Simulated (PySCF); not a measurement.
## Electronic structure of C$_{4}$H$_{9}$Ga in real space

```yaml
atoms:
  - { symbol: Ga, position_ang: [2.3125, 0.1992, 0.0436] }
  - { symbol: C, position_ang: [0.6620, -0.8021, -0.6106] }
  - { symbol: C, position_ang: [-0.4826, -0.4982, 0.3419] }
  - { symbol: C, position_ang: [-0.9729, 0.9169, 0.4418] }
  - { symbol: C, position_ang: [-1.8350, -0.1368, -0.1914] }
  - { symbol: H, position_ang: [3.4957, -0.4124, 0.9057] }
  - { symbol: H, position_ang: [2.5211, 1.7513, -0.2001] }
  - { symbol: H, position_ang: [0.3966, -0.4401, -1.6129] }
  - { symbol: H, position_ang: [0.8151, -1.8864, -0.6830] }
  - { symbol: H, position_ang: [-0.4586, -1.0733, 1.2630] }
  - { symbol: H, position_ang: [-1.2643, 1.3087, 1.4057] }
  - { symbol: H, position_ang: [-0.5111, 1.6487, -0.2111] }
  - { symbol: H, position_ang: [-1.9696, -0.1052, -1.2623] }
  - { symbol: H, position_ang: [-2.7097, -0.4707, 0.3475] }
```

Geometry: GFN2-xTB.

Level of theory: PBE0/def2-SVPD, SCF density, gas phase in PySCF.

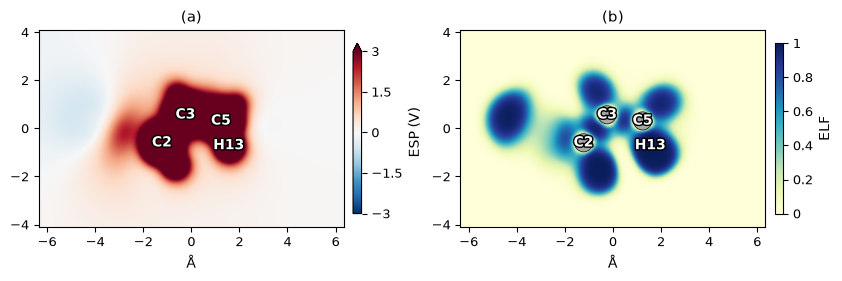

Figure 1. (a) electrostatic potential; (b) electron localisation function on the plane of atoms C3, C5 and H13. Grey discs cover the atomic cores in the ELF map.

### What do the fields say about this system?

The section cuts through C and H sites.
C–C (1.50 Å): the ELF peaks at about 0.90 between the atoms (a shared electron pair).
C–H (1.08 Å): the ELF climbs to about 1 towards the hydrogen, as it does in any bond to H (a covalent bond by its length).
In this plane, outside the dense part of the molecule, the potential is most negative (−0.5 V) near H6, which lies off the plane.

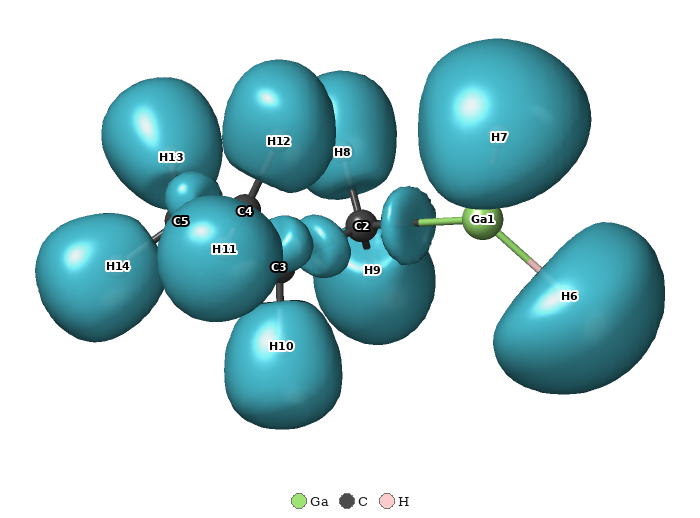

Figure 2. Isosurface of the ELF at 0.8 (cyan), seen from one side. Core shells and regions of very low density are left out.

### Describe the localisation domains.

The ELF exceeds this value in four regions between bonded C–C atoms (shared pairs), nine regions around hydrogen nuclei and one lobe of the valence shell of C pointing towards Ga (polar bonds). Along the contacts the grid gives the following. C–Ga (2.04 Å): the ELF peaks at about 0.90 in the valence shell of C, 0.7 Å from its nucleus, and is about 0.65 at the midpoint.

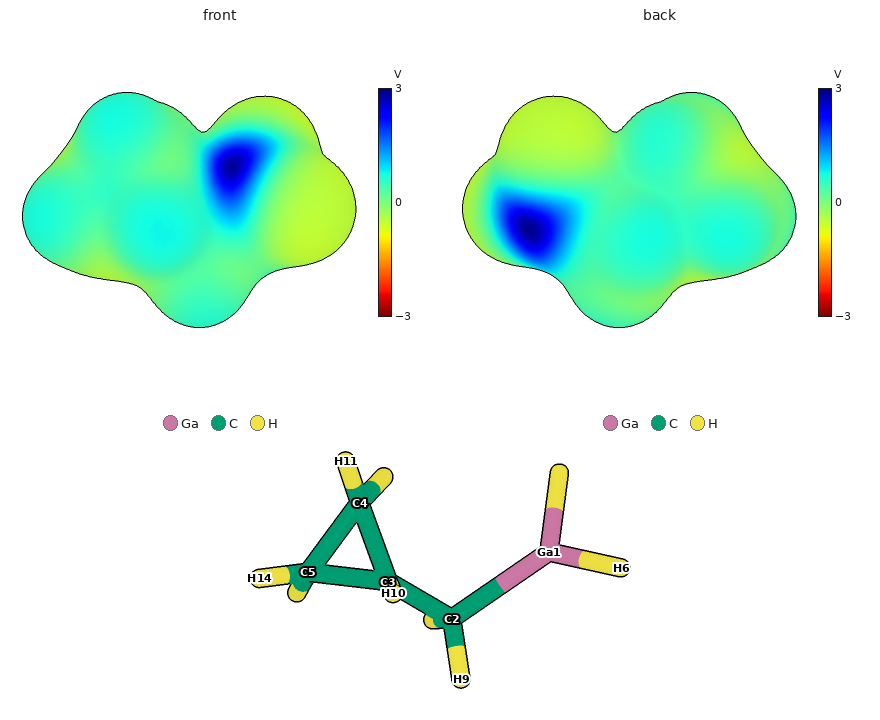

Figure 3. The electrostatic potential painted on the density surface at 0.002 e/bohr³, seen from the front and from behind; the colour scale runs from red (negative) to blue (positive). The bare structure is drawn below in the same view.

### Describe the electrostatic potential map.

The most negative region (about −0.5 V) lies over H6 and H7, the most positive (about +2.7 V) over Ga1.

### What dipole moment does the calculation give?

Its dipole moment is 1.08 D.

Run time: the TDDFT PBE0/def2-SVPD run behind this (14 atoms in its input) took 27 s (wall time) on one thread of Arm Neoverse V1, with a peak memory of 0.77 GiB. The host was shared, so the time is rough.
